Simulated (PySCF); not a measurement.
C$_{5}$H$_{6}$: energy and gradient calculation

- system: C$_{5}$H$_{6}$, SMILES C1=CC2CC12
- method: HF/STO-3G, RHF (PySCF 2.14.0)

The geometry comes from this level: GFN2-xTB. Figures and captions count atoms from 1; the log counts them from 0 in places.

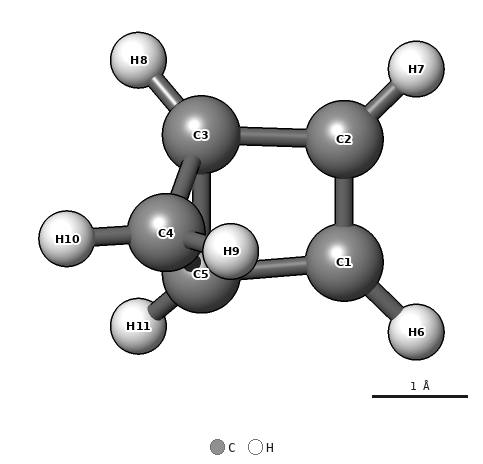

**Figure 1.** The structure as given in the input (ball-and-stick view, seen at a tilt; atoms are numbered from 1 in the order of the input).

**Input file (input.py)**
```python
from pyscf import gto, scf

mol = gto.M(
    atom='mol.xyz',
    max_memory=1860,
    charge=0,
    basis='sto-3g',
    verbose=4,
)

mf = scf.RHF(mol)
mf.conv_tol = 1e-10
mf.kernel()
if not mf.converged:
    mf = mf.newton().run(mf.mo_coeff, mf.mo_occ)

e_tot = mf.e_tot
print('E = %.10f Eh' % e_tot)
grad = mf.nuc_grad_method().kernel()
mf.analyze()
```

**File mol.xyz**
```
11

C     -0.786060     0.266670    -1.052750
C     -0.834240    -0.933340    -0.479180
C      0.483590    -0.740670     0.241240
C      0.359150     0.502140     1.082050
C      0.537500     0.620810    -0.408060
H     -1.450680     0.841250    -1.669300
H     -1.553130    -1.730000    -0.442170
H      1.262350    -1.469460     0.374090
H     -0.595760     0.750580     1.523930
H      1.211150     0.761550     1.697100
H      1.366120     1.130480    -0.866950
```

Run on 1 thread of Arm Neoverse V2, 24 GiB of memory available, shared host.

Launch command:
```bash
OMP_NUM_THREADS=1 python input.py
```

**The program's output**
```
PySCF version 2.14.0

[INPUT] num. atoms = 11
[INPUT] num. electrons = 36
[INPUT] charge = 0
[INPUT] spin (= nelec alpha-beta = 2S) = 0
[INPUT] symmetry False subgroup None
[INPUT] Mole.unit = angstrom
[INPUT] Symbol           X                Y                Z      unit          X                Y                Z       unit  Magmom
[INPUT]  1 C     -0.786060000000   0.266670000000  -1.052750000000 AA   -1.485438117476   0.503933265638  -1.989409177636 Bohr   0.0
[INPUT]  2 C     -0.834240000000  -0.933340000000  -0.479180000000 AA   -1.576485122157  -1.763756981102  -0.905518964369 Bohr   0.0
[INPUT]  3 C      0.483590000000  -0.740670000000   0.241240000000 AA    0.913852656578  -1.399663448682   0.455877530290 Bohr   0.0
[INPUT]  4 C      0.359150000000   0.502140000000   1.082050000000 AA    0.678695137638   0.948907076189   2.044778153086 Bohr   0.0
[INPUT]  5 C      0.537500000000   0.620810000000  -0.408060000000 AA    1.015727791954   1.173160875391  -0.771121642390 Bohr   0.0
[INPUT]  6 H     -1.450680000000   0.841250000000  -1.669300000000 AA   -2.741387894384   1.589732102290  -3.154519819736 Bohr   0.0
[INPUT]  7 H     -1.553130000000  -1.730000000000  -0.442170000000 AA   -2.934990335846  -3.269226195498  -0.835580200499 Bohr   0.0
[INPUT]  8 H      1.262350000000  -1.469460000000   0.374090000000 AA    2.385495773345  -2.776876951003   0.706927645939 Bohr   0.0
[INPUT]  9 H     -0.595760000000   0.750580000000   1.523930000000 AA   -1.125823235971   1.418390634576   2.879810333008 Bohr   0.0
[INPUT] 10 H      1.211150000000   0.761550000000   1.697100000000 AA    2.288741795767   1.439120930163   3.207054205999 Bohr   0.0
[INPUT] 11 H      1.366120000000   1.130480000000  -0.866950000000 AA    2.581592653291   2.136297589298  -1.638298063692 Bohr   0.0

nuclear repulsion = 161.45961015706
number of shells = 21
number of NR pGTOs = 93
number of NR cGTOs = 31
basis = sto-3g
ecp = {}

******** <class 'pyscf.scf.hf.RHF'> ********
method = RHF
initial guess = minao
damping factor = 0
level_shift factor = 0
DIIS = <class 'pyscf.scf.diis.CDIIS'>
diis_start_cycle = 1
diis_space = 8
diis_damp = 0
SCF conv_tol = 1e-10
SCF conv_tol_grad = None
SCF max_cycles = 50
direct_scf = True
direct_scf_tol = 1e-13
Set gradient conv threshold to 1e-05
Initial guess from minao.
init E= -192.138383881944
  HOMO = -0.119054753335597  LUMO = 0.162080751444495  gap/eV = 7.65009
cycle= 1 E= -190.345851530639  delta_E= 1.79  |g|= 0.254  |ddm|= 4.35
  HOMO = -0.257275289490114  LUMO = 0.300186018446079  gap/eV = 15.16929
cycle= 2 E= -190.374516655567  delta_E= -0.0287  |g|= 0.066  |ddm|= 0.476
  HOMO = -0.268692129732579  LUMO = 0.290428154110431  gap/eV = 15.21444
cycle= 3 E= -190.376615907157  delta_E= -0.0021  |g|= 0.00628  |ddm|= 0.159
  HOMO = -0.265558104459164  LUMO = 0.294777355914953  gap/eV = 15.24750
cycle= 4 E= -190.376633638099  delta_E= -1.77e-05  |g|= 0.00134  |ddm|= 0.0106
  HOMO = -0.265265241723366  LUMO = 0.295144416609232  gap/eV = 15.24952
cycle= 5 E= -190.376634830371  delta_E= -1.19e-06  |g|= 0.000361  |ddm|= 0.00296
  HOMO = -0.265328671416521  LUMO = 0.29507696086615  gap/eV = 15.24941
cycle= 6 E= -190.376634951374  delta_E= -1.21e-07  |g|= 0.000106  |ddm|= 0.000968
  HOMO = -0.265343614528655  LUMO = 0.295072586134033  gap/eV = 15.24970
cycle= 7 E= -190.376634961027  delta_E= -9.65e-09  |g|= 2.53e-05  |ddm|= 0.000285
  HOMO = -0.265337122650265  LUMO = 0.295076822762255  gap/eV = 15.24964
cycle= 8 E= -190.376634961553  delta_E= -5.25e-10  |g|= 8.49e-06  |ddm|= 6.72e-05
  HOMO = -0.265336751323973  LUMO = 0.295076552516569  gap/eV = 15.24962
cycle= 9 E= -190.376634961592  delta_E= -3.91e-11  |g|= 2.62e-06  |ddm|= 1.57e-05
  HOMO = -0.26533713458614  LUMO = 0.295076136112006  gap/eV = 15.24962
```

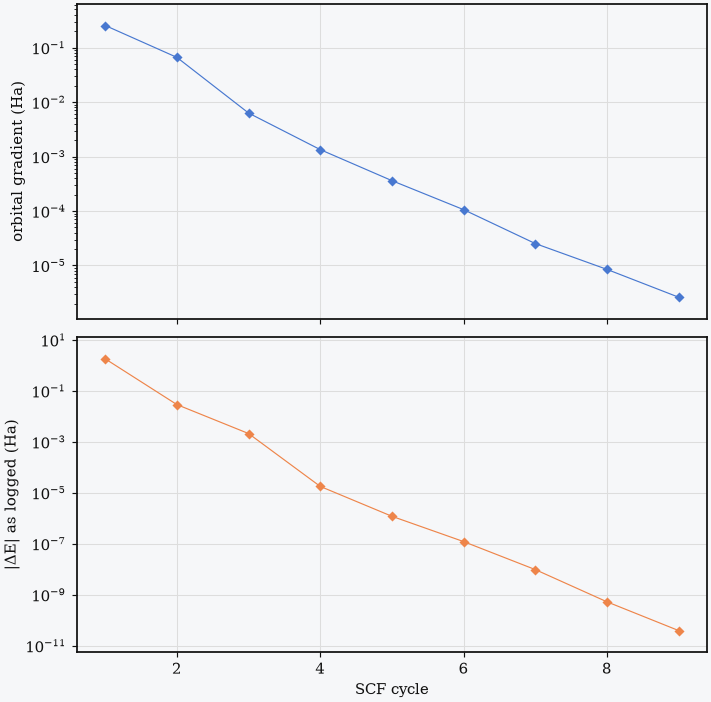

**Figure 2.** Convergence of the self-consistent field: orbital gradient and size of the energy change against the SCF cycle. The residual falls at every step.

```
Extra cycle  E= -190.376634961597  delta_E= -5.17e-12  |g|= 1.31e-06  |ddm|= 5.11e-06
converged SCF energy = -190.376634961597
E = -190.3766349616 Eh

******** <class 'pyscf.grad.rhf.Gradients'> for <class 'pyscf.scf.hf.RHF'> ********
unit = Eh/Bohr
--------------- RHF gradients ---------------
         x                y                z
0 C     0.0073683167     0.0272917356    -0.0037608125
1 C     0.0053329113    -0.0200807257     0.0194338144
2 C    -0.0072981928    -0.0031618881    -0.0031638894
3 C     0.0004848945    -0.0047780458    -0.0102099378
4 C    -0.0078696593    -0.0001009407    -0.0039191659
5 H     0.0058033296    -0.0039775360     0.0029855903
6 H     0.0059191503     0.0041062075    -0.0010676084
7 H    -0.0049271908     0.0024269021     0.0008777236
8 H     0.0007683503    -0.0010926834    -0.0021849663
9 H    -0.0011036294    -0.0004172476    -0.0009023916
10 H    -0.0044782806    -0.0002157778     0.0019116436
----------------------------------------------
**** SCF Summaries ****
Total Energy =                        -190.376634961596807
Nuclear Repulsion Energy =             161.459610157060155
One-electron Energy =                 -577.259279792046073
Two-electron Energy =                  225.423034673389139
Two-electron Coulomb Energy =          253.552575020506708
DFT Exchange-Correlation Energy =      -28.129540347117569
HOMO-LUMO gap [eV] =                    15.249621839697989
**** MO energy ****
MO #1   energy= -11.0452330998223  occ= 2
MO #2   energy= -11.0347522472148  occ= 2
MO #3   energy= -11.0346742950294  occ= 2
MO #4   energy= -11.0152824095387  occ= 2
MO #5   energy= -11.0143626072979  occ= 2
MO #6   energy= -1.16033116066876  occ= 2
MO #7   energy= -0.942538054661744 occ= 2
MO #8   energy= -0.808262153570999 occ= 2
MO #9   energy= -0.768191599934106 occ= 2
MO #10  energy= -0.660924654120258 occ= 2
MO #11  energy= -0.660727728688688 occ= 2
MO #12  energy= -0.571234821395657 occ= 2
MO #13  energy= -0.557764222424243 occ= 2
MO #14  energy= -0.460577511249418 occ= 2
MO #15  energy= -0.43258483076235  occ= 2
MO #16  energy= -0.391221400140403 occ= 2
MO #17  energy= -0.382606272320516 occ= 2
MO #18  energy= -0.26533713458614  occ= 2
MO #19  energy= 0.295076136112006  occ= 0
MO #20  energy= 0.509504435605266  occ= 0
MO #21  energy= 0.556774446792128  occ= 0
MO #22  energy= 0.62311202557929   occ= 0
MO #23  energy= 0.672124317935597  occ= 0
MO #24  energy= 0.681139666671276  occ= 0
MO #25  energy= 0.702278150005959  occ= 0
MO #26  energy= 0.709162194731968  occ= 0
MO #27  energy= 0.79357187990924   occ= 0
MO #28  energy= 0.801904860472062  occ= 0
MO #29  energy= 0.851052821039973  occ= 0
MO #30  energy= 0.857294051249231  occ= 0
MO #31  energy= 1.20681535130046   occ= 0
 ** Mulliken pop on meta-lowdin orthogonal AOs  **
 ** Mulliken pop  **
pop of  0 C 1s            1.99984
pop of  0 C 2s            1.04596
pop of  0 C 2px           0.98146
pop of  0 C 2py           1.01277
pop of  0 C 2pz           1.00237
pop of  1 C 1s            1.99984
pop of  1 C 2s            1.04603
pop of  1 C 2px           0.98049
pop of  1 C 2py           1.01894
pop of  1 C 2pz           0.99695
pop of  2 C 1s            1.99980
pop of  2 C 2s            1.02354
pop of  2 C 2px           1.01817
pop of  2 C 2py           0.91794
pop of  2 C 2pz           1.08264
pop of  3 C 1s            1.99980
pop of  3 C 2s            1.02523
pop of  3 C 2px           1.03996
pop of  3 C 2py           1.03815
pop of  3 C 2pz           0.95936
pop of  4 C 1s            1.99980
pop of  4 C 2s            1.02371
pop of  4 C 2px           1.01506
pop of  4 C 2py           1.04922
pop of  4 C 2pz           0.95410
pop of  5 H 1s            0.96376
pop of  6 H 1s            0.96373
pop of  7 H 1s            0.95953
pop of  8 H 1s            0.96151
pop of  9 H 1s            0.96073
pop of  10 H 1s           0.95960
 ** Mulliken atomic charges  **
charge of    0C =     -0.04240
charge of    1C =     -0.04225
charge of    2C =     -0.04209
charge of    3C =     -0.06251
charge of    4C =     -0.04190
charge of    5H =      0.03624
charge of    6H =      0.03627
charge of    7H =      0.04047
charge of    8H =      0.03849
charge of    9H =      0.03927
charge of   10H =      0.04040
Dipole moment(X, Y, Z, Debye):  0.15466,  0.08114,  0.18524
```

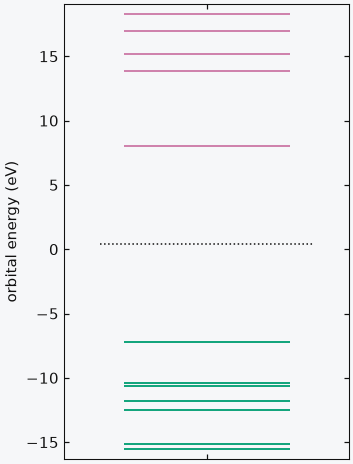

**Figure 3.** Orbital energies near the frontier; the dotted line parts filled from empty levels, and levels within 0.02 eV of each other stand side by side. Highest filled −7.22 eV, lowest empty 8.03 eV, 15.25 eV apart.

**Summary**

- outcome: converged
- total energy: −190.376635 hartree
- basis functions: 31
- largest force: 1.466 eV/Å
- HOMO: −7.22 eV
- LUMO: 8.03 eV
- dipole moment: 0.25 D
- wall time: 1.4 s
- peak memory: 0.12 GiB
